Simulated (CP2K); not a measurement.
# C7H13N (heptanenitrile): PM6

Aim: the energy change on altering one bond length of C7H13N (heptanenitrile) at PM6, from 2 runs. 

The calculation is run with CP2K 2026.2.

## (1) Starting point

C7H13N has 21 atoms, charge 0, and is taken as a singlet. As SMILES, `CCCCCCC#N`. The shape is that of a GFN2-xTB optimisation. This is one conformer, not always the lowest.

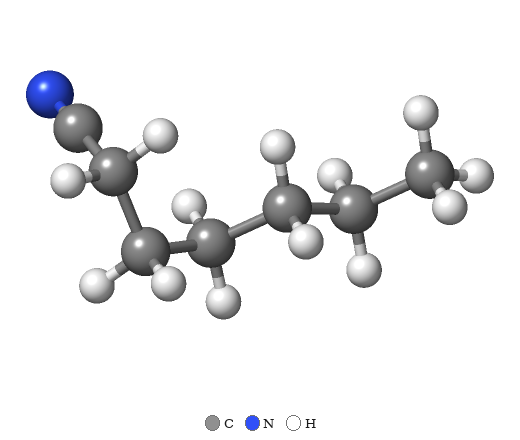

The structure, seen from a chosen angle (carbon grey, nitrogen blue, hydrogen white).

## (2) Energy and gradient at PM6

Input file molecule.xyz:

```xyz
21

C     -0.938410    -2.986970     0.062310
C      0.012670    -1.946980    -0.516810
C     -0.418010    -0.525580    -0.161880
C      0.536540     0.516360    -0.742360
C      0.059090     1.955090    -0.542730
C      0.089730     2.400590     0.926010
C      1.430120     2.363400     1.451590
N      2.500070     2.334020     1.852830
H     -0.617720    -3.990470    -0.206690
H     -1.946850    -2.835960    -0.317560
H     -0.967640    -2.916350     1.147570
H      0.047930    -2.053200    -1.603550
H      1.020520    -2.122340    -0.134360
H     -1.425460    -0.349140    -0.548630
H     -0.456020    -0.435290     0.925820
H      0.640960     0.335270    -1.814870
H      1.524460     0.398520    -0.290820
H     -0.963140     2.056450    -0.914800
H      0.696210     2.625540    -1.124600
H     -0.541620     1.751870     1.538050
H     -0.283420     3.425160     1.015490
```

Input file run.inp:

```
&GLOBAL
  PROJECT run
  RUN_TYPE ENERGY_FORCE
  PRINT_LEVEL MEDIUM
&END

&FORCE_EVAL
  METHOD QUICKSTEP
  &DFT
    CHARGE 0
    MULTIPLICITY 1
    &QS
      METHOD PM6
      EPS_DEFAULT 1.0E-10
      &SE
        &COULOMB
          CUTOFF [angstrom] 50
          RC_RANGE [angstrom] 0
        &END
        &EXCHANGE
          CUTOFF [angstrom] 50
          RC_RANGE [angstrom] 0
        &END
      &END
    &END
    &POISSON
      PERIODIC NONE
      POISSON_SOLVER ANALYTIC
    &END
    &SCF
      SCF_GUESS ATOMIC
      EPS_SCF 1.0E-07
      MAX_SCF 50
      &OT ON
        MINIMIZER DIIS
        PRECONDITIONER FULL_ALL
      &END
      &OUTER_SCF
        EPS_SCF 1.0E-07
        MAX_SCF 5
      &END
    &END
    &PRINT
      &MOMENTS
        PERIODIC F
        REFERENCE COM
        MAX_MOMENT 1
      &END
      &MO_CUBES
        NLUMO 3
        NHOMO -1
        WRITE_CUBE F
      &END
      &HIRSHFELD OFF
      &END
    &END
  &END
  &SUBSYS
    &CELL
      ABC [angstrom] 12.4 15.4 11.7
      PERIODIC NONE
    &END
    &TOPOLOGY
      COORD_FILE_NAME molecule.xyz
      COORD_FILE_FORMAT XYZ
      &CENTER_COORDINATES
      &END
    &END
  &END
  &PRINT
    &FORCES ON
    &END
  &END
&END
```

On the command line:

```console
$ OMP_NUM_THREADS=1 cp2k.psmp -i run.inp -o run.out
```

What it wrote:

```text
CP2K| version string:                                       CP2K version 2026.2
[...]
 GLOBAL| Method name                                                        CP2K
[...]
 GLOBAL| Run type                                                   ENERGY_FORCE
[...]
                             - Atoms:                                         21
[...]
                             - Spherical basis functions:                     45
[...]
 Number of electrons:                                                         46
[...]
     1 OT DIIS     0.15E+00    0.0     0.27692796       -32.6751373173 -3.27E+01
[...]
    11 OT DIIS     0.15E+00    0.0     0.00000007       -44.6053975645 -1.92E-11
  *** SCF run converged in    11 steps ***
  Core-core repulsion energy [eV]:                           4787.74352068183998
  Core Hamiltonian energy [eV]:                             -1921.39196851486190
  Two-electron integral energy [eV]:                        -8160.25229473675972
  Electronic energy [eV]:                                   -6001.51811588324199
  Total energy [eV]:                                        -1213.77459520140178
  Atomic reference energy [eV]:                              1213.71817313612360
  Heat of formation [kcal/mol]:                                -1.30112383821172
[...]
 SE_DIPOLE| Moment [Debye]          3.38460108       0.18242494       1.52496707
 SE_DIPOLE| Derivative [a.u.]       0.00000000       0.00000000       0.00000000
 *** WARNING in qs_scf_post_se.F:140 :: Printing of MO cube files not ***
 *** implemented for Semi-Empirical method.                           ***
 ENERGY| Total FORCE_EVAL ( QS ) energy [hartree]            -44.605397564482729
 FORCES| Atomic forces [hartree/bohr]
 FORCES|   Atom     x               y               z               |f|
 FORCES|      1  9.54751567E-04  2.93205764E-03 -7.24193682E-04   3.16748623E-03
 FORCES|      2 -1.33544601E-03 -7.74841138E-04  3.01831769E-04   1.57318061E-03
 FORCES|      3 -6.03940270E-04  1.04752185E-03 -3.70476107E-04   1.26463371E-03
 FORCES|      4 -2.75290307E-03  6.28527216E-04  1.20892232E-03   3.07164695E-03
 FORCES|      5 -9.50041282E-04 -3.15149673E-03  5.06302059E-03   6.03893100E-03
 FORCES|      6  2.15893180E-03 -1.19829269E-03 -4.83441576E-03   5.42848668E-03
 FORCES|      7 -1.38558973E-02  6.09694700E-04 -6.42908973E-03   1.52869490E-02
 FORCES|      8  3.14395269E-02 -7.78604535E-04  1.27375713E-02   3.39307501E-02
 FORCES|      9  9.77912670E-05 -4.83258654E-03 -2.74964864E-04   4.84139044E-03
 FORCES|     10 -4.90092199E-03 -1.42060330E-03 -3.55084674E-04   5.11500100E-03
 FORCES|     11 -1.55880804E-03 -1.64503798E-03  4.69799024E-03   5.21604686E-03
 FORCES|     12  2.43719702E-03 -1.94568903E-03 -8.35791490E-03   8.92078340E-03
 FORCES|     13  8.87122626E-03 -2.47765397E-03  1.03246900E-03   9.26840961E-03
[...]
```

Wall time 1.2 s (1 thread of Intel Xeon 6975P-C (Granite Rapids), shared host); peak memory 0.19 GiB.

## (3) The distorted shape

Input file molecule.xyz:

```xyz
21

C     -0.875269    -2.922092     0.001101
C      0.075811    -1.882102    -0.578019
C     -0.354869    -0.460702    -0.223089
C      0.599681     0.581238    -0.803569
C      0.122231     2.019968    -0.603939
C      0.152871     2.465468     0.864801
C      1.493261     2.428278     1.390381
N      2.563211     2.398898     1.791621
H     -0.554579    -3.925592    -0.267899
H     -1.883709    -2.771082    -0.378769
H     -0.904499    -2.851472     1.086361
H      0.111071    -1.988322    -1.664759
H      1.083661    -2.057462    -0.195569
H     -1.362319    -0.284262    -0.609839
H     -0.392879    -0.370412     0.864611
H      0.704101     0.400148    -1.876079
H      1.587601     0.463398    -0.352029
H     -0.899999     2.121328    -0.976009
H      0.759351     2.690418    -1.185809
H     -0.541620     1.751870     1.538050
H     -0.220279     3.490038     0.954281
```

Input file qs.inp:

```
&GLOBAL
 PROJECT_NAME qs
 RUN_TYPE ENERGY_FORCE
 PRINT_LEVEL MEDIUM
&END GLOBAL

&FORCE_EVAL
 METHOD QUICKSTEP
 &DFT
  CHARGE 0
  MULTIPLICITY 1
  &QS
   METHOD PM6
   EPS_DEFAULT 1.0E-10
   &SE
    &COULOMB
     CUTOFF [angstrom] 50
     RC_RANGE [angstrom] 0
    &END COULOMB
    &EXCHANGE
     CUTOFF [angstrom] 50
     RC_RANGE [angstrom] 0
    &END EXCHANGE
   &END SE
  &END QS
  &POISSON
   PERIODIC NONE
   POISSON_SOLVER ANALYTIC
  &END POISSON
  &SCF
   SCF_GUESS ATOMIC
   EPS_SCF 1.0E-07
   MAX_SCF 50
   &OT ON
    MINIMIZER DIIS
    PRECONDITIONER FULL_ALL
   &END OT
   &OUTER_SCF
    EPS_SCF 1.0E-07
    MAX_SCF 5
   &END OUTER_SCF
  &END SCF
  &PRINT
   &MOMENTS
    PERIODIC F
    REFERENCE COM
    MAX_MOMENT 1
   &END MOMENTS
   &MO_CUBES
    NLUMO 3
    NHOMO -1
    WRITE_CUBE F
   &END MO_CUBES
   &HIRSHFELD OFF
   &END HIRSHFELD
  &END PRINT
 &END DFT
 &SUBSYS
  &CELL
   ABC [angstrom] 12.4 15.4 11.7
   PERIODIC NONE
  &END CELL
  &TOPOLOGY
   COORD_FILE_NAME molecule.xyz
   COORD_FILE_FORMAT XYZ
   &CENTER_COORDINATES
   &END CENTER_COORDINATES
  &END TOPOLOGY
 &END SUBSYS
 &PRINT
  &FORCES ON
  &END FORCES
 &END PRINT
&END FORCE_EVAL
```

On the command line:

```console
$ OMP_NUM_THREADS=1 cp2k.psmp -i qs.inp -o qs.out
```

What it wrote, cut to the lines that bear on the results:

```text
CP2K| version string:                                       CP2K version 2026.2
[...]
 GLOBAL| Method name                                                        CP2K
[...]
 GLOBAL| Run type                                                   ENERGY_FORCE
[...]
                             - Atoms:                                         21
[...]
                             - Spherical basis functions:                     45
[...]
 Number of electrons:                                                         46
[...]
     1 OT DIIS     0.15E+00    0.0     0.27669271       -32.7285826149 -3.27E+01
[...]
    11 OT DIIS     0.15E+00    0.0     0.00000007       -44.6025940494 -1.98E-11
  *** SCF run converged in    11 steps ***
  Core-core repulsion energy [eV]:                           4782.00123152046490
  Core Hamiltonian energy [eV]:                             -1920.49559230882460
  Two-electron integral energy [eV]:                        -8150.40789377574220
  Electronic energy [eV]:                                   -5995.69953919669570
  Total energy [eV]:                                        -1213.69830767623080
  Atomic reference energy [eV]:                              1213.71817313612360
  Heat of formation [kcal/mol]:                                 0.45810842435461
[...]
 SE_DIPOLE| Moment [Debye]          3.47634299       0.25774076       1.45627351
 SE_DIPOLE| Derivative [a.u.]       0.00000000       0.00000000       0.00000000
 *** WARNING in qs_scf_post_se.F:140 :: Printing of MO cube files not ***
 *** implemented for Semi-Empirical method.                           ***
 ENERGY| Total FORCE_EVAL ( QS ) energy [hartree]            -44.602594049396231
[...]
```

It took 1.2 s on 1 thread of Intel Xeon 6975P-C (Granite Rapids), shared host; peak memory 0.19 GiB.

## (4) Summary of results

At PM6:

```
                                                          quantity          value
                                         first shape: total energy   -44.60540 Eh
                                        first shape: dipole moment         3.72 D
            first shape: heat of formation at this unrelaxed shape  -1.3 kcal/mol
                             first shape: largest force on an atom     1.745 eV/Å
                                     distorted shape: total energy   -44.60259 Eh
                                    distorted shape: dipole moment         3.78 D
        distorted shape: heat of formation at this unrelaxed shape   0.5 kcal/mol
                         distorted shape: largest force on an atom     1.924 eV/Å
energy change with the C6–H20 bond stretched from 1.093 to 1.202 Å       0.076 eV
```

With the C6–H20 bond stretched from 1.093 to 1.202 Å the energy rises by 0.08 eV (7.4 kJ/mol). The first shape isn't relaxed at this level, so the change isn't measured from a minimum. The largest force (first shape) is 1.74 eV/Å: the shape isn't a stationary point for this species at this level.
